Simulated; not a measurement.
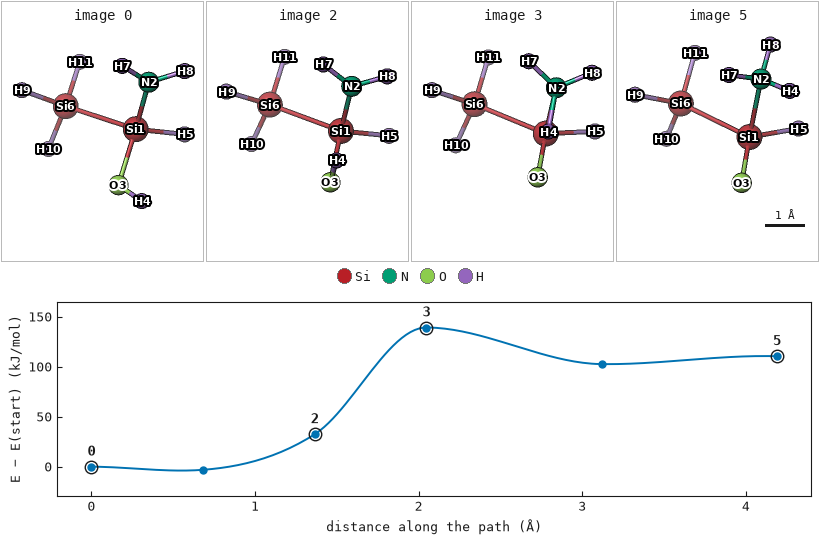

A nudged-elastic-band calculation for Si$_{2}$NH$_{7}$O. Images are numbered from 0 (start) to 5 (end). Style: ball-and-stick. Shown from a free direction.

These are results of RKS revPBE-D4/def2-SVPD, not measurements. Set-up: 4 movable images; climbing image.

Q: Read off the barrier and say what moves.

A: A hydrogen atom shifts from one atom to another. Breaking: O3–H4 (0.96 → 1.42 at the top → 2.85 Å). Forming: N2–H4 (3.11 → 1.23 at the top → 1.02 Å). Relative to the start the highest point is image 3 at +139.2 kJ/mol and the end lies at +110.5 kJ/mol, but the profile dips to +102.6 kJ/mol at image 4 on the way, so an end point isn't at the bottom of its valley along this path. The band converged in 23 iterations. The largest component of the band force went from 5.2 to 0.029 eV/Å. The climbing image converged on the top of the path. The largest force component is 1.24 eV/Å at the start and 2.27 eV/Å at the end; unless such forces sit on atoms held in place, that end is no minimum, and the barrier measured from it can be far off.

Timing: the run behind this (11 atoms in its input) needed 2.9 min on 4 threads of Arm Neoverse V1. Launch command: `dft run in.yaml --threads 4 --pin off --events-out ev --progress --plain --max-ram 9574MiB`. The host was shared, and the program was a development build.
